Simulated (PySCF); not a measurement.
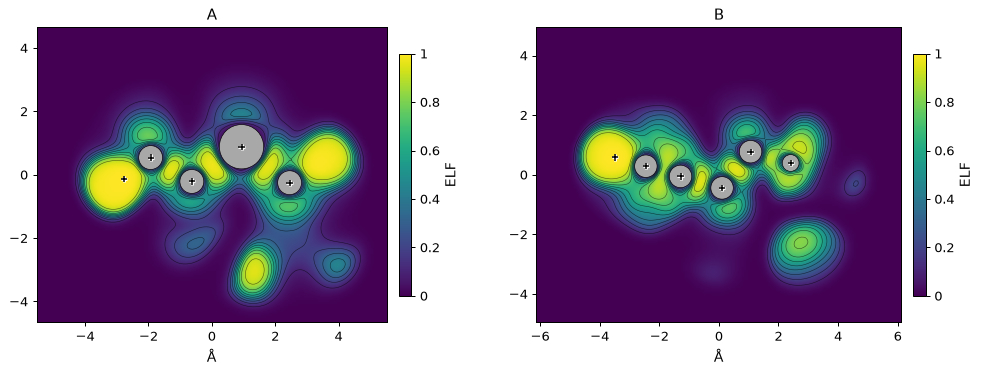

The electron localisation function of 2 systems, each on a plane through atoms (crosses mark nuclei in the plane; grey discs cover the cores).

All numbers below come from PySCF, B3LYP/def2-SVPD, SCF density, gas phase.

System 1: C$_{6}$H$_{9}$FOSi, the plane of atoms C3, C4 and O5. Geometry: PBE0-D3(BJ)/def2-SVP.

```yaml
atoms:
  - { symbol: C, position_ang: [3.3589, -0.7537, 0.8109] }
  - { symbol: C, position_ang: [2.2252, -0.7449, 0.3806] }
  - { symbol: C, position_ang: [0.8653, -0.6866, -0.1145] }
  - { symbol: C, position_ang: [0.6561, 0.4383, -1.1543] }
  - { symbol: O, position_ang: [-0.6348, 0.4370, -1.6894] }
  - { symbol: C, position_ang: [-1.6444, 0.9267, -0.8514] }
  - { symbol: C, position_ang: [-1.9722, 0.0244, 0.3258] }
  - { symbol: F, position_ang: [-2.5232, -1.1603, -0.1470] }
  - { symbol: Si, position_ang: [-0.3849, -0.4135, 1.2912] }
  - { symbol: H, position_ang: [4.3633, -0.7735, 1.1904] }
  - { symbol: H, position_ang: [0.5980, -1.6400, -0.6048] }
  - { symbol: H, position_ang: [0.8976, 1.4191, -0.6944] }
  - { symbol: H, position_ang: [1.3491, 0.2914, -1.9962] }
  - { symbol: H, position_ang: [-2.5416, 1.0306, -1.4819] }
  - { symbol: H, position_ang: [-1.3847, 1.9335, -0.4607] }
  - { symbol: H, position_ang: [-2.7253, 0.5308, 0.9568] }
  - { symbol: H, position_ang: [-0.5717, -1.6153, 2.1494] }
  - { symbol: H, position_ang: [0.0436, 0.7656, 2.1033] }
```

System 2: C$_{3}$H$_{11}$ClGeSi, the plane of atoms C2, Si4 and C5. Geometry: GFN2-xTB.

```xyz
17

C     2.4092    1.1184   -0.0913
C     1.0448    0.6362    0.3496
Cl    1.1436    0.0311    2.0391
Si    0.3275   -0.8007   -0.6912
C    -1.2659   -1.3980    0.1419
Ge   -2.4417    0.0574    0.7503
H     3.1239    0.2986   -0.0882
H     2.3383    1.5108   -1.1038
H     2.7824    1.9063    0.5612
H     0.3490    1.4776    0.3942
H     0.0640   -0.2739   -2.0379
H     1.3260   -1.8730   -0.7415
H    -1.8163   -2.0256   -0.5578
H    -1.0242   -2.0212    1.0017
H    -1.8588    0.8645    1.8603
H    -3.7454   -0.4929    1.2474
H    -2.7633    0.9963   -0.3716
```

Question: Which map belongs to which system?

Answer: Panel A is system 2, C$_{3}$H$_{11}$ClGeSi: the plane holds C, Si and H. C–C (1.51 Å): the ELF peaks at about 0.95 between the atoms; a shared electron pair. Panel B is system 1, C$_{6}$H$_{9}$FOSi: the plane holds C, O and H. C–C (1.21 Å): the ELF peaks at about 0.85 between the atoms; a short, multiple covalent bond.

Time and hardware: of two timed runs behind this (TDDFT B3LYP/def2-SVPD; inputs of 17 to 18 atoms), the shorter took 2 min of wall time and the longer 13 min, on one thread of Arm Neoverse N1. The hosts were shared with other jobs, which can slow a run.
